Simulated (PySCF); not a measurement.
**C4H6NO+: a tour of settings**

Aim: see how C4H6NO+ (`C[N+]#CCC=O`) answers to the choice of functional, basis, grid and SCF options.

Programs: PySCF 2.14.0, with density-fitted response routines of our own. Each step states its level of theory. These are calculated values for one molecule, in the gas phase or a continuum, unless marked as measured. Atoms are numbered from 0 throughout.

## (1) The starting structure

12 atoms, charge 1, multiplicity 1; geometry from: GFN2-xTB.

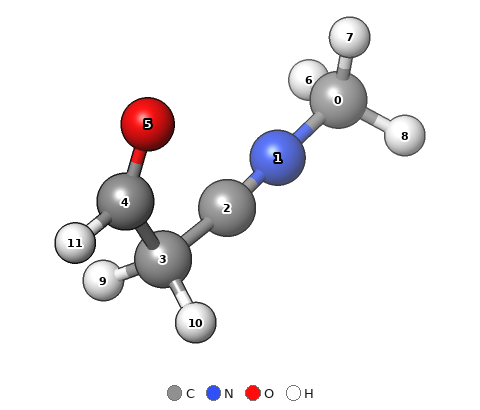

As it starts; carbon grey, nitrogen blue, oxygen red, hydrogen white, atoms numbered.

## (2) Nuclear shieldings: PBE0/pcSseg-1

Job settings and geometry (Å):

```
{"job": {"kind": "nmr", "xc": "PBE0", "basis": "pcSseg-1"}, "charge": 1, "multiplicity": 1}
C     -2.377943    -0.378865     0.331177
N     -1.086679    -0.255285    -0.116188
C     -0.013702    -0.163648    -0.521191
C      1.343584     0.016211    -0.841684
C      2.147340     0.618312     0.353800
O      1.683876     0.900186     1.402978
H     -2.627185    -1.436489     0.443152
H     -2.468258     0.121009     1.299182
H     -3.061732     0.083965    -0.383941
H      1.805393    -0.940800    -1.111550
H      1.451664     0.692682    -1.697598
H      3.204841     0.742036     0.080613
```

Method: GIAO PBE0/pcSseg-1 NMR shielding, non-relativistic, gas phase.

On the command line:

```console
$ OMP_NUM_THREADS=1 python probes_run.py task.json out
```

One launch serves the whole session: the jobs run in the order shown.

Log:

```text
coarse grid: 10216 points
cycle   1  E = -285.1645687568  dE =  1.329e+00  |g| = 7.696e-01  |ddm| = 3.052e+00
cycle   2  E = -284.6236649101  dE =  5.409e-01  |g| = 1.808e+00  |ddm| = 2.669e+00
cycle   3  E = -285.2888477689  dE = -6.652e-01  |g| = 8.749e-02  |ddm| = 2.079e+00
cycle   4  E = -285.2887248254  dE =  1.229e-04  |g| = 9.406e-02  |ddm| = 1.080e-01
cycle   5  E = -285.2904039571  dE = -1.679e-03  |g| = 3.232e-02  |ddm| = 6.125e-02
cycle   6  E = -285.2906117647  dE = -2.078e-04  |g| = 5.913e-03  |ddm| = 2.053e-02
cycle   7  E = -285.2906194795  dE = -7.715e-06  |g| = 1.674e-03  |ddm| = 5.491e-03
final grid: 99264 points
cycle   8  E = -285.3354204409  dE = -3.880e-06  |g| = 1.324e-02  |ddm| = 2.254e-02
cycle   9  E = -285.3353304996  dE =  8.994e-05  |g| = 2.586e-02  |ddm| = 2.584e-02
cycle  10  E = -285.3354532126  dE = -1.227e-04  |g| = 2.014e-03  |ddm| = 1.859e-02
cycle  11  E = -285.3354540838  dE = -8.712e-07  |g| = 4.801e-04  |ddm| = 1.514e-03
cycle  12  E = -285.3354541276  dE = -4.381e-08  |g| = 1.581e-04  |ddm| = 3.243e-04
cycle  13  E = -285.3354541327  dE = -5.131e-09  |g| = 2.773e-05  |ddm| = 1.014e-04
cycle  14  E = -285.3354541329  dE = -1.721e-10  |g| = 7.120e-06  |ddm| = 2.734e-05
converged SCF energy = -285.3354541329

GIAO shielding tensors (ppm)
atom      isotropic    diamagn.    paramagn.     s11        s22        s33       span
  0 C      162.029     249.611     -87.582    142.942    144.095    199.048     56.105
  1 N       83.370     336.523    -253.153    -38.649    -21.542    310.301    348.950
  2 C       70.720     270.379    -199.659    -25.801    -25.111    263.071    288.872
  3 C      156.476     257.537    -101.060    136.903    143.550    188.976     52.073
  4 C        5.431     243.916    -238.485    -98.074     28.324     86.042    184.116
  5 O     -361.290     402.977    -764.267   -958.984   -479.045    354.160   1313.144
  6 H       27.443      26.770       0.673     22.897     25.438     33.993     11.096
  7 H       27.219      27.955      -0.736     22.309     25.603     33.744     11.435
  8 H       27.467      26.425       1.042     22.841     25.478     34.082     11.240
  9 H       27.403      28.432      -1.029     23.558     26.225     32.427      8.869
 10 H       27.407      28.315      -0.908     23.572     26.216     32.433      8.862
 11 H       22.296      24.533      -2.238     20.067     21.500     25.320      5.253
```

Wall time 18 s (1 thread of Intel Xeon Platinum 8259CL at 2.50GHz, shared host); peak memory 0.62 GiB.

The references, computed at this level on geometries of the same kind, shield at (ppm): 1H TMS 31.72, 13C TMS 186.9, 15N NH3 267.7, 17O H2O 336.1. Their shielding less the atom's gives the shift. The references are single molecules in the gas phase, so shifts against H2O, NH3, PH3, H3PO4 or CFCl3 are not on the usual liquid scales and can be off by tens of ppm. Atoms listed in one row are averaged.

```csv
atoms,environment,σ (ppm),δ (ppm)
C4,aldehyde carbonyl carbon,5.4,181.5
C2,nitrilium-type carbon,70.7,116.2
C3,sp3 CH2 α to a carbonyl,156.5,30.4
C0,methyl carbon bonded to N,162.0,24.9
H11,hydrogen on an aldehyde carbonyl carbon,22.30,9.42
"H6, H7, H8",hydrogen on a methyl carbon bonded to N,27.38,4.34
"H9, H10",hydrogen on an sp3 CH2 α to a carbonyl,27.41,4.31
N1,nitrogen bonded to 2 C,83.4,184.4
O5,aldehyde oxygen,-361.3,697.4
```

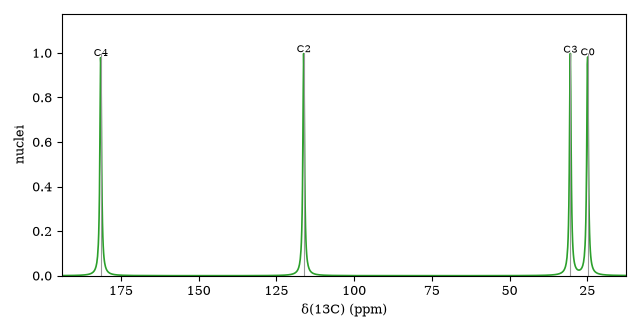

13C lines at the computed shifts, without couplings. Lines are broadened to a width of 0.63 ppm (Lorentzian).

The run also stored atomic charges by several schemes (e):

```csv
atoms,Mulliken,IAO,Hirshfeld,ESP fit
C0,-0.06,-0.33,0.01,-0.43
N1,-0.37,0.06,0.08,0.11
C2,0.46,0.36,0.26,0.32
C3,-0.27,-0.38,-0.02,-0.28
C4,0.27,0.29,0.18,0.51
O5,-0.27,-0.31,-0.16,-0.38
```

IAO charges:

```csv
atom,value (e)
C0,-0.33
N1,0.06
C2,0.36
C3,-0.38
C4,0.29
O5,-0.31
H6,0.22
H7,0.23
H8,0.22
H9,0.24
H10,0.24
H11,0.15
```

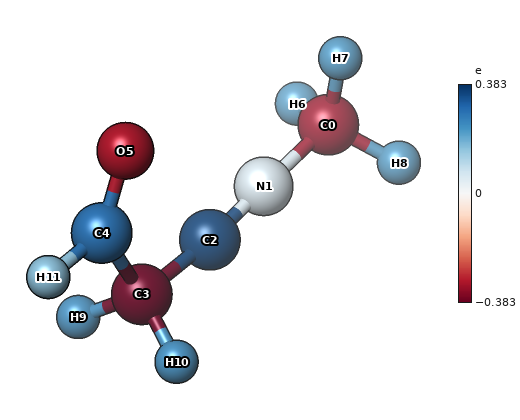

IAO charges, as colours on the atoms.

Mayer bond orders: C0–N1 0.93, N1–C2 2.49, C2–C3 1.07, C3–C4 0.88, C4–O5 2.12.

## (3) TDDFT and polarisability: PBE0/def2-SVPD

Settings changed since step 2:

```diff
@@ -1,2 +1,2 @@
-{"job": {"kind": "nmr", "xc": "PBE0", "basis": "pcSseg-1"}, "charge": 1, "multiplicity": 1}
+{"job": {"kind": "uv", "xc": "PBE0", "basis": "def2-SVPD", "nstates": 6, "ntriplets": 2}, "charge": 1, "multiplicity": 1}
 C     -2.377943    -0.378865     0.331177
```

With the program's defaults for keys left out, this is: TDDFT PBE0/def2-SVPD, vertical, gas phase, core orbitals frozen in the response.

Log:

```text
coarse grid: 10216 points
cycle   1  E = -285.0066026882  dE =  1.280e+00  |g| = 7.421e-01  |ddm| = 5.388e+00
cycle   2  E = -284.4771888002  dE =  5.294e-01  |g| = 1.768e+00  |ddm| = 3.755e+00
cycle   3  E = -285.1283547232  dE = -6.512e-01  |g| = 8.388e-02  |ddm| = 2.845e+00
cycle   4  E = -285.1284287754  dE = -7.405e-05  |g| = 8.617e-02  |ddm| = 2.412e-01
cycle   5  E = -285.1298560427  dE = -1.427e-03  |g| = 3.175e-02  |ddm| = 1.056e-01
cycle   6  E = -285.1300652360  dE = -2.092e-04  |g| = 5.231e-03  |ddm| = 3.691e-02
cycle   7  E = -285.1300714690  dE = -6.233e-06  |g| = 1.670e-03  |ddm| = 9.903e-03
final grid: 99264 points
cycle   8  E = -285.1740116167  dE = -4.953e-06  |g| = 1.238e-02  |ddm| = 5.915e-02
cycle   9  E = -285.1739297741  dE =  8.184e-05  |g| = 2.415e-02  |ddm| = 3.405e-02
cycle  10  E = -285.1740416697  dE = -1.119e-04  |g| = 1.943e-03  |ddm| = 2.267e-02
cycle  11  E = -285.1740425162  dE = -8.465e-07  |g| = 4.348e-04  |ddm| = 2.498e-03
cycle  12  E = -285.1740425536  dE = -3.746e-08  |g| = 1.331e-04  |ddm| = 5.197e-04
cycle  13  E = -285.1740425573  dE = -3.712e-09  |g| = 2.579e-05  |ddm| = 1.702e-04
cycle  14  E = -285.1740425575  dE = -1.543e-10  |g| = 7.127e-06  |ddm| = 5.066e-05
converged SCF energy = -285.1740425575

Static polarisability (au): isotropic 54.637, principal 35.957 48.192 79.762

Singlet excitations
state   eV       nm        f      main configurations
  1   4.5684    271.4   0.00018   H->L+2 0.69, H->L+1 0.30
  2   5.3450    232.0   0.09807   H->L 0.95
  3   5.3513    231.7   0.00405   H->L+1 0.67, H->L+2 0.29
  4   7.2328    171.4   0.00014   H-1->L 0.78, H-2->L+1 0.14
  5   7.5641    163.9   0.00823   H-1->L+1 0.47, H-2->L 0.47
  6   7.6050    163.0   0.00056   H-2->L+1 0.80, H-1->L 0.15

Triplet excitations (Tamm-Dancoff, eV): 3.9184 4.8958
```

It took 26 s on 1 thread of Intel Xeon Platinum 8259CL at 2.50GHz, shared host; peak memory 0.71 GiB.

Frontier orbitals and where they lie:

```csv
orbital,eV,atoms
HOMO−3,-16.22,"O5 48 %, C4 24 %, C0 6 %"
HOMO−2,-15.72,"N1 28 %, C0 22 %, C2 18 %"
HOMO−1,-15.51,"N1 23 %, C0 16 %, C2 13 %"
HOMO,-12.74,"O5 60 %, C4 15 %, C3 12 %"
LUMO,-6.28,"C2 36 %, N1 31 %, C3 9 %"
LUMO+1,-6.19,"C2 33 %, N1 29 %, C3 11 %"
LUMO+2,-5.59,"C4 37 %, O5 34 %, C3 10 %"
```

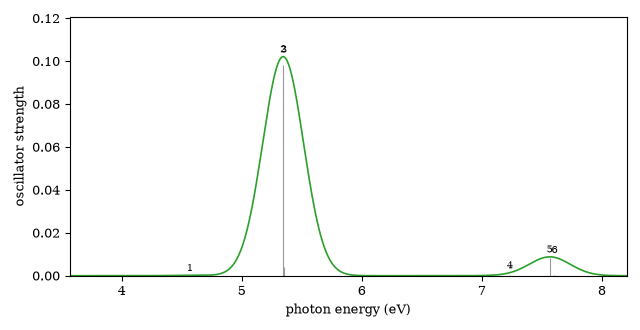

Absorption spectrum from the 6 singlet states computed; above the last one it falls off for lack of states. Lines are broadened to a width of 0.40 eV (Gaussian).

Further results of this job:

```csv
property,computed
polarisability (Å³),8.10
HOMO–LUMO gap (eV),6.45
−ε(HOMO) (eV),12.74
```

## (4) J couplings: PBE0/pcJ-1 in cyclohexane

Settings changed since step 3:

```diff
@@ -1,2 +1,2 @@
-{"job": {"kind": "uv", "xc": "PBE0", "basis": "def2-SVPD", "nstates": 6, "ntriplets": 2}, "charge": 1, "multiplicity": 1}
+{"job": {"kind": "j", "xc": "PBE0", "basis": "pcJ-1", "solvent": "cyclohexane", "scf": {"damp": 0.2}}, "charge": 1, "multiplicity": 1}
 C     -2.377943    -0.378865     0.331177
```

Level: PBE0/pcJ-1 indirect spin-spin coupling, non-relativistic, IEF-PCM cyclohexane.

Log:

```text
damping 0.20 in the first 6 cycles
final grid: 99264 points
cycle   1  E = -285.3037358945  dE =  1.240e+00  |g| = 7.659e-01  |ddm| = 2.840e+00
cycle   2  E = -285.1753536650  dE =  1.284e-01  |g| = 1.151e+00  |ddm| = 1.498e+00
cycle   3  E = -285.0201660348  dE =  1.552e-01  |g| = 1.518e+00  |ddm| = 1.731e+00
cycle   4  E = -284.4377510568  dE =  5.824e-01  |g| = 2.221e+00  |ddm| = 2.903e+00
cycle   5  E = -284.0529954264  dE =  3.848e-01  |g| = 2.765e+00  |ddm| = 3.403e+00
cycle   6  E = -276.6573867941  dE =  7.396e+00  |g| = 5.649e+00  |ddm| = 1.247e+01
cycle   7  E = -253.0851843776  dE =  2.357e+01  |g| = 1.011e+01  |ddm| = 1.648e+01
cycle   8  E = -284.0520655533  dE = -3.097e+01  |g| = 2.750e+00  |ddm| = 1.109e+01
cycle   9  E = -284.9705242444  dE = -9.185e-01  |g| = 1.359e+00  |ddm| = 1.586e+00
cycle  10  E = -285.2555010762  dE = -2.850e-01  |g| = 9.059e-01  |ddm| = 1.164e+00
cycle  11  E = -285.3984567816  dE = -1.430e-01  |g| = 3.400e-01  |ddm| = 7.394e-01
cycle  12  E = -285.4212701339  dE = -2.281e-02  |g| = 6.153e-02  |ddm| = 2.436e-01
cycle  13  E = -285.4219884003  dE = -7.183e-04  |g| = 1.212e-02  |ddm| = 4.004e-02
cycle  14  E = -285.4220149879  dE = -2.659e-05  |g| = 3.669e-03  |ddm| = 1.388e-02
cycle  15  E = -285.4220181161  dE = -3.128e-06  |g| = 6.802e-04  |ddm| = 3.000e-03
cycle  16  E = -285.4220182251  dE = -1.090e-07  |g| = 1.571e-04  |ddm| = 7.745e-04
cycle  17  E = -285.4220182304  dE = -5.339e-09  |g| = 4.831e-05  |ddm| = 1.294e-04
cycle  18  E = -285.4220182309  dE = -4.950e-10  |g| = 9.925e-06  |ddm| = 5.556e-05
converged SCF energy = -285.4220182309

Indirect spin-spin couplings (Hz)
  i      j    bonds     total        FC       PSO       DSO        SD
  0 C    1 N    1    -17.629   -18.674     1.254    -0.089    -0.120
  0 C    2 C    2      3.816     4.400    -0.366    -0.218         -
  0 C    3 C    3      0.745     0.816     0.020    -0.091         -
  0 C    4 C    4     -0.678    -0.635     0.012    -0.054         -
  0 C    6 H    1    146.743   145.682     0.436     0.626         -
  0 C    7 H    1    146.679   145.625     0.425     0.629         -
  0 C    8 H    1    146.921   145.860     0.436     0.625         -
  0 C    9 H    4     -1.670    -1.661     0.293    -0.302         -
  0 C   10 H    4     -1.667    -1.658     0.294    -0.303         -
  0 C   11 H    5     -0.367    -0.346     0.262    -0.283         -
  1 N    2 C    1    -78.822   -66.692    -4.263    -0.063    -7.804
  1 N    3 C    2     -0.110    -0.182     0.155     0.056    -0.139
  1 N    4 C    3     -0.735    -0.887     0.231     0.019    -0.098
  1 N    6 H    2      5.426     5.434    -0.004     0.073    -0.077
  1 N    7 H    2      4.939     4.949     0.010     0.064    -0.084
  1 N    8 H    2      5.538     5.547    -0.009     0.075    -0.075
  1 N    9 H    3     -3.329    -3.184    -0.376     0.176     0.055
  1 N   10 H    3     -3.340    -3.193    -0.381     0.177     0.056
  1 N   11 H    4     -1.375    -1.402    -0.165     0.159     0.034
  2 C    3 C    1     77.831    80.312    -2.738     0.257         -
  2 C    4 C    2     -5.484    -5.510    -0.026     0.052         -
  2 C    5 O    3     -0.251    -0.645     0.408    -0.015         -
  2 C    6 H    3      6.691     6.493     0.733    -0.536         -
  2 C    7 H    3      8.795     8.585     0.756    -0.546         -
  2 C    8 H    3      6.519     6.326     0.726    -0.533         -
  2 C    9 H    2    -11.534   -11.281    -0.183    -0.070         -
  2 C   10 H    2    -11.580   -11.327    -0.182    -0.071         -
  2 C   11 H    3      9.024     8.948     0.461    -0.385         -
  3 C    4 C    1     22.701    23.932    -1.478     0.248         -
  3 C    5 O    2      0.441    -1.882     2.280     0.042         -
  3 C    6 H    4     -2.297    -2.278     0.246    -0.265         -
  3 C    7 H    4     -2.250    -2.228     0.236    -0.259         -
  3 C    8 H    4     -2.343    -2.325     0.250    -0.267         -
  3 C    9 H    1    141.057   139.580     0.666     0.810         -
  3 C   10 H    1    141.184   139.709     0.665     0.810         -
  3 C   11 H    2     38.109    38.309    -0.082    -0.117         -
  4 C    5 O    1     30.023    11.601    18.459    -0.037         -
  4 C    6 H    5      0.798     0.851     0.145    -0.199         -
  4 C    7 H    5      3.559     3.632     0.058    -0.131         -
  4 C    8 H    5      1.675     1.725     0.165    -0.215         -
  4 C    9 H    2     -6.944    -6.871    -0.090     0.017         -
  4 C   10 H    2     -6.951    -6.883    -0.084     0.016         -
  4 C   11 H    1    215.270   215.339    -1.018     0.949         -
  5 O    9 H    3     -1.338    -1.891     0.276     0.277         -
  5 O   10 H    3     -1.330    -1.873     0.267     0.276         -
  5 O   11 H    2     -3.477    -6.107     2.155     0.475         -
  6 H    7 H    2    -20.806   -20.777     2.885    -2.914         -
  6 H    8 H    2    -20.464   -20.435     2.913    -2.942         -
  6 H    9 H    5      8.882     8.975     0.519    -0.611         -
  6 H   10 H    5      3.920     4.017     1.047    -1.144         -
  7 H    8 H    2    -20.826   -20.796     2.893    -2.923         -
  7 H    9 H    5      3.755     3.858     1.024    -1.127         -
  7 H   10 H    5      1.687     1.788     0.940    -1.041         -
  7 H   11 H    6      1.995     2.087     0.804    -0.897         -
  8 H    9 H    5      1.818     1.911     0.971    -1.065         -
  8 H   10 H    5      8.807     8.898     0.533    -0.624         -
  8 H   11 H    6      0.626     0.704     0.902    -0.980         -
  9 H   10 H    2    -24.793   -24.901     2.488    -2.380         -
  9 H   11 H    3      0.252     0.300     0.273    -0.321         -
 10 H   11 H    3      0.206     0.255     0.294    -0.342         -
```

Run time: 50 s. Hardware: 1 thread of Intel Xeon Platinum 8259CL at 2.50GHz, shared host; peak memory 1 GiB.

Beyond four bonds or across contacts, the largest of 1 Hz or more: H6–H9 8.9 Hz, H8–H10 8.8 Hz, H6–H10 3.9 Hz, H7–H9 3.8 Hz.

A choice of the couplings up to four bonds, sorted by the number of bonds, with means over like pairs; isotopes 13C, 1H, 15N, 17O:

```csv
pair,bonds,J (Hz),Fermi contact (Hz),dihedral (°)
C4–H11,1,215.3,215.3,–
C0–H6,1,146.8,145.7,–
C3–H9,1,141.1,139.6,–
N1–C2,1,-78.8,-66.7,–
C2–C3,1,77.8,80.3,–
C4–O5,1,30.0,11.6,–
C3–C4,1,22.7,23.9,–
C0–N1,1,-17.6,-18.7,–
C3–H11,2,38.1,38.3,–
H9–H10,2,-24.8,-24.9,–
H6–H7,2,-20.7,-20.7,–
C2–H9,2,-11.6,-11.3,–
C4–H9,2,-6.9,-6.9,–
C2–C4,2,-5.5,-5.5,–
N1–H6,2,5.3,5.3,–
C0–C2,2,3.8,4.4,–
O5–H11,2,-3.5,-6.1,–
C2–H11,3,9.0,8.9,180
C2–H6,3,7.3,7.1,–
N1–H9,3,-3.3,-3.2,–
O5–H9,3,-1.3,-1.9,-122
C3–H6,4,-2.3,-2.3,–
C0–H9,4,-1.7,-1.7,–
N1–H11,4,-1.4,-1.4,–
```

The spin-dipole term was solved for some atoms only; pairs without it lack that part.

The response was solved for the nuclei of C, H, N alone, so couplings that need other nuclei can be missing.

Quadrupole couplings from the field gradients of the same density:

```csv
atom,isotope,eQq/h (MHz),η
O5,17O,11.5,0.67
N1,14N,0.396,0.17
```

Joined with the shifts from before (PBE0/pcSseg-1, unscaled), the couplings predict the line list below for 600 MHz.

1H NMR δ 9.42 (s, 1H), 4.34 (m, 3H), 4.31 (m, 2H).

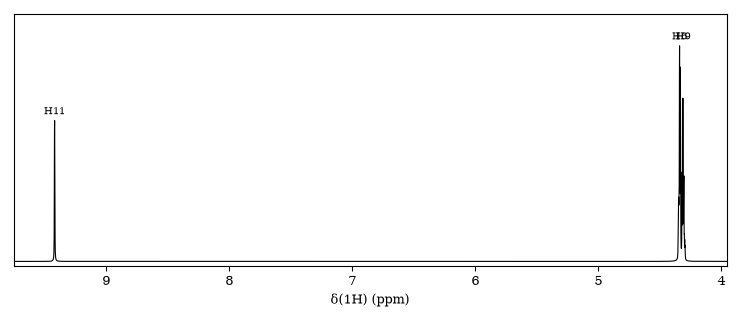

Simulated proton spectrum at 600 MHz, by exact diagonalisation of each spin system; lines 1.2 Hz wide, exchangeable protons uncoupled.

[end of part 1 of 2]
